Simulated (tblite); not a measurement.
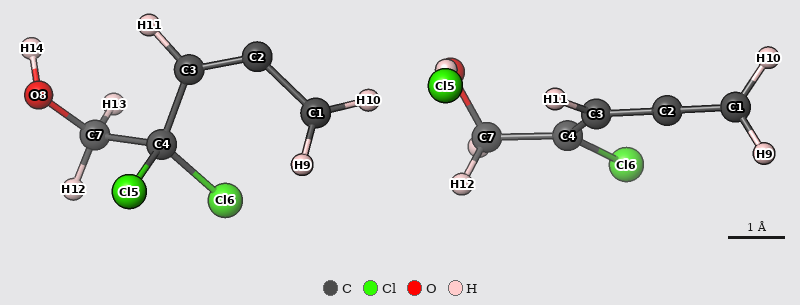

Two geometries of C₅H₆Cl₂O (charge −1, multiplicity 2), drawn at one scale. One is the start of a relaxation, the other its converged end. A ball-and-stick model, seen at a tilt.

All numbers below come from GFN2-xTB geometry optimisation, gas phase in tblite 0.8.0. 

**Which one is relaxed?**

The right one is the relaxed one. The largest move after the best rigid fit is that of Cl5, 2.53 Å. By element the largest moves are Cl 2.53 Å, H 1.54 Å, C 0.99 Å, O 0.77 Å. Among the contacts that change: Cl5–Cl6 2.900 → 5.567 Å, C4–Cl5 1.794 → 3.842 Å, Cl5–H14 3.863 → 2.016 Å, Cl5–C7 2.644 → 3.521 Å. Bonds break: C4–Cl5 (1.79 → 3.84 Å). Among the angles between lasting bonds that change: C1–C2–C3 125.2° → 178.7°, C3–C4–C7 107.3° → 123.8°, H9–C1–H10 124.4° → 115.2°. Groups turn about C7–O8 by about 170°. The energy falls by 3.024 eV in 168 geometry steps.

Timing: the GFN2-xTB geometry optimisation behind this (14 atoms in its input) took 1.2 s of wall time on one thread of Arm Neoverse V2, with a peak memory of 0.18 GiB. The host was shared with other jobs.
